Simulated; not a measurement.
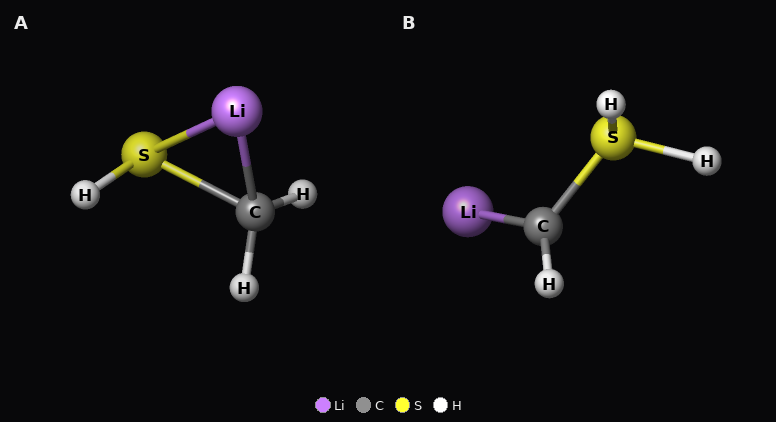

2 stationary structures of one formula. Geometries: PBE0-D4/def2-TZVP. Electronic energies: PBE-D4/def2-TZVPP, without zero-point energy. No frequency run is at hand to confirm each as a minimum.

**Which is lowest in energy, and by how much?**

A is lowest (C1); B lies 229.7 kJ/mol above it (Cs).

Give E(B) − E(A) in kJ/mol at these levels too: PBE-D4/def2-TZVPP; PBE0-D4/def2-TZVP; PBE0-D4/def2-TZVPP; r2SCAN-D4/def2-TZVPP; B3LYP-D4/def2-TZVPP; ωB97M-V/def2-TZVPP; RHF-CCSD(T) (frozen core)/def2-TZVPP.

```json
{"level": "PBE-D4/def2-TZVPP", "E(B) − E(A) (kJ/mol)": "+229.7"}
{"level": "PBE0-D4/def2-TZVP", "E(B) − E(A) (kJ/mol)": "+243.9"}
{"level": "PBE0-D4/def2-TZVPP", "E(B) − E(A) (kJ/mol)": "+244.2"}
{"level": "r2SCAN-D4/def2-TZVPP", "E(B) − E(A) (kJ/mol)": "+238.5"}
{"level": "B3LYP-D4/def2-TZVPP", "E(B) − E(A) (kJ/mol)": "+244.8"}
{"level": "ωB97M-V/def2-TZVPP", "E(B) − E(A) (kJ/mol)": "+257.1"}
{"level": "RHF-CCSD(T) (frozen core)/def2-TZVPP", "E(B) − E(A) (kJ/mol)": "+255.3"}
```

Run times: 14 timed runs behind this (inputs of 6 atoms) took 1.3 to 15 s of wall time each (median 3 s), on 2 threads of Arm Neoverse V1. For example: PBE-D4/def2-TZVPP (2 runs), 1.3 to 1.4 s each; PBE0-D4/def2-TZVP, 15 s. This isn't a like-for-like benchmark. The hosts were shared with other jobs. The program was a development build.
